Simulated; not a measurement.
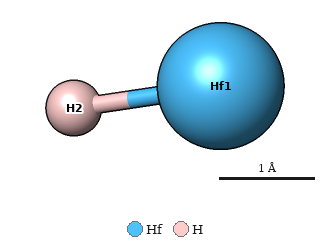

*The input geometry (ball-and-stick view, seen at a tilt; atoms are numbered from 1 in the order of the input). Sticks mark near contacts.*

# Geometry relaxation of HfH (charge +1)

- system: HfH, charge +1
- method: RKS PBE0-D4/def2-TZVPP

Figures and captions count atoms from 1; the log counts them from 0 in places.

### Log
```
The last accepted step is kept in [file] (removed where the run ends without a failure and the disk answers)
Engine: dft, aarch64-unknown-linux-gnu
Functional definition: PBE0
  parameter a = 0.25
  parameter kappa = 0.804
  parameter beta = 0.06672455060314922
  exchange = (1 - a)*pbe_x(kappa = kappa, mu = beta*pi^2/3) + a*exact_x
  correlation = pbe_c(beta = beta)
463 factors; their error is unknown
mean field evaluation 1: about -1309.8216 eV, gradient 2.0e1 eV
mean field evaluation 2: about -1309.7362 eV, gradient 2.2e1 eV
mean field evaluation 4: about -1311.1609 eV, gradient 3.2e-1 eV
mean field evaluation 8: about -1311.1647 eV, gradient 2.0e-1 eV
mean field evaluation 16: about -1310.9909 eV, gradient 2.1e0 eV
mean field -1311.16479252 eV, -48.1844173859 hartree, gradient 5.3e-5 eV, S^2 0.000000; 1 other end points of the search recorded, 0 dependent functions left out
the calculation of the forces begins
reference -1311.16481928 eV, -48.1844183690 hartree; 6, 6 occupied and 64, 64 virtual orbitals, 463 factors
relax step   1: F+E_penalty+E_count = -1311.17606612 eV  Δ(F+E_penalty+E_count) = +0.000e0 eV  max|allowed force component| = 2.096e-1 eV/Å  Δτ_max = 0.0000 Å  (38 SCF iters, accepted)
these checks for a lower state are left out or cut short: starts, cluster_reference, orbital_swaps, neighbouring_geometries, increment
463 factors; their error is unknown
mean field -1311.16461938 eV, -48.1844110229 hartree, gradient 1.9e-5 eV, S^2 0.000000; 0 other end points of the search recorded, 0 dependent functions left out
the calculation of the forces begins
reference -1311.16464624 eV, -48.1844120099 hartree; 6, 6 occupied and 64, 64 virtual orbitals, 463 factors
relax step   2: F+E_penalty+E_count = -1311.17601774 eV  Δ(F+E_penalty+E_count) = +4.838e-5 eV  max|allowed force component| = 2.210e-1 eV/Å  Δτ_max = 0.0158 Å  (31 SCF iters, rejected (line search))
these checks for a lower state are left out or cut short: starts, cluster_reference, orbital_swaps, neighbouring_geometries, increment
463 factors; their error is unknown
mean field evaluation 32: about -1311.1664 eV, gradient 4.2e-3 eV
mean field -1311.16641335 eV, -48.1844769501 hartree, gradient 2.3e-5 eV, S^2 0.000000; 0 other end points of the search recorded, 0 dependent functions left out
the calculation of the forces begins
reference -1311.16644015 eV, -48.1844779350 hartree; 6, 6 occupied and 64, 64 virtual orbitals, 463 factors
relax step   3: F+E_penalty+E_count = -1311.17774320 eV  Δ(F+E_penalty+E_count) = -1.677e-3 eV  max|allowed force component| = 5.931e-3 eV/Å  Δτ_max = 0.0077 Å  (31 SCF iters, accepted)
these checks for a lower state are left out or cut short: starts, cluster_reference, orbital_swaps, neighbouring_geometries, increment
463 factors; their error is unknown
mean field -1311.16641294 eV, -48.1844769349 hartree, gradient 2.4e-5 eV, S^2 0.000000; 0 other end points of the search recorded, 0 dependent functions left out
the calculation of the forces begins
reference -1311.16643974 eV, -48.1844779199 hartree; 6, 6 occupied and 64, 64 virtual orbitals, 463 factors
relax step   4: F+E_penalty+E_count = -1311.17774449 eV  Δ(F+E_penalty+E_count) = -1.294e-6 eV  max|allowed force component| = 4.605e-5 eV/Å  Δτ_max = 0.0002 Å  (33 SCF iters, accepted)
463 factors; their error is unknown
mean field evaluation 64: about -1311.1664 eV, gradient 1.0e-5 eV
```

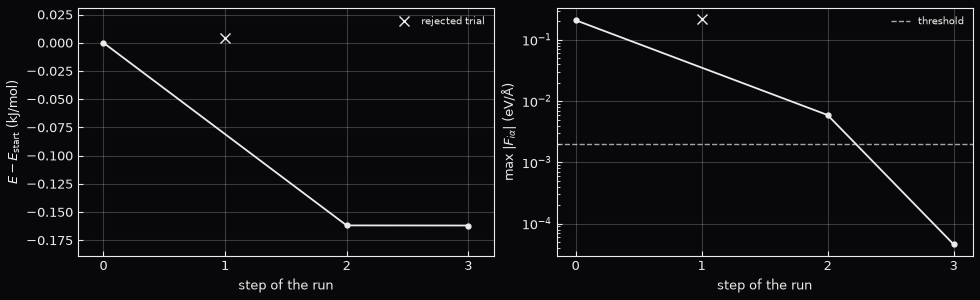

*Progress of the relaxation, step by step (the first geometry is step 0 here and step 1 in the log).*

The energy falls by 0.16 kJ/mol in 3 geometry steps. The largest force component goes from 0.21 to under 0.0001 eV/Å. The line search rejected the trial step at point 1 (counted from 0) and went back. The largest moves after the best rigid fit, 0.008 Å, are those of Hf1 and H2. Largest moves by element: H 0.008 Å, Hf 0.008 Å. Among the contacts that change: Hf1–H2 1.771 → 1.755 Å. (Atoms are counted from 1 in the order of the input.)

```
mean field -1311.16641294 eV, -48.1844769349 hartree, gradient 2.4e-5 eV, S^2 0.000000; 2 other end points of the search recorded, 0 dependent functions left out
the calculation of the forces begins
reference -1311.16643974 eV, -48.1844779199 hartree; 6, 6 occupied and 64, 64 virtual orbitals, 463 factors
Total energy: -1311.17777130 eV, -48.1848943470 hartree
Atom 0 at     0.000000    -0.000000     0.274465 Å, force    -0.000000     0.000000     0.000046 eV/Å
Atom 1 at    -0.000000     0.000000     2.029255 Å, force     0.000000    -0.000000    -0.000046 eV/Å
Dipole moment:     0.000000    -0.000000    -0.379348 e Å
```

### Trajectory as extended XYZ (Å, eV, eV/Å), 4 frames, from step=1 to step=4
```
2
Properties=species:S:1:pos:R:3:forces:R:3 step=1 energy=-1311.17607
Hf    0.0000    0.0000    0.2665    0.0000   0.0000   0.2096
H     0.0000    0.0000    2.0372    0.0000   0.0000  -0.2096
2
Properties=species:S:1:pos:R:3:forces:R:3 step=2 energy=-1311.17602 accepted=F
Hf    0.0000    0.0000    0.2824    0.0000   0.0000  -0.2210
H     0.0000    0.0000    2.0214    0.0000   0.0000   0.2210
2
Properties=species:S:1:pos:R:3:forces:R:3 step=3 energy=-1311.17774
Hf    0.0000    0.0000    0.2742    0.0000   0.0000   0.0059
H     0.0000    0.0000    2.0295    0.0000   0.0000  -0.0059
2
Properties=species:S:1:pos:R:3:forces:R:3 step=4 energy=-1311.17774
Hf    0.0000    0.0000    0.2745    0.0000   0.0000   0.0000
H     0.0000    0.0000    2.0293    0.0000   0.0000   0.0000
```

The run was set up as follows.

### Input
```yaml
crystal:
  periodic: [false, false, false]
  atoms:
    - { symbol: Hf, position_ang: [0.0, 0.0, 0.26653576] }
    - { symbol: H, position_ang: [0.0, 0.0, 2.03718424] }
total_charge: 1
basis:
  gaussian: { orbitals: def2-TZVPP }
hamiltonian:
  xc: pbe0
  dispersion: d4
relax:
  f_tol: 0.002
  max_steps: 150
```

Command:
```bash
dft run input.yaml --threads 2 --pin off --max-ram 5120MiB --backend cpu --events-out ev --progress --plain --runs-dir out
```

### Results in brief

- outcome: converged
- total energy: −1311.1778 eV
- mean-field energy: −1311.1664 eV
- SCF solution under orbital rotations: stable
- largest force (length of the vector) at the end: under 0.001 eV/Å
- hardware: 2 threads of Arm Neoverse V2, 112 GiB of memory available, shared host
- wall time: 3.1 s (CPU time 5.8 s)
- peak memory: 0.11 GiB
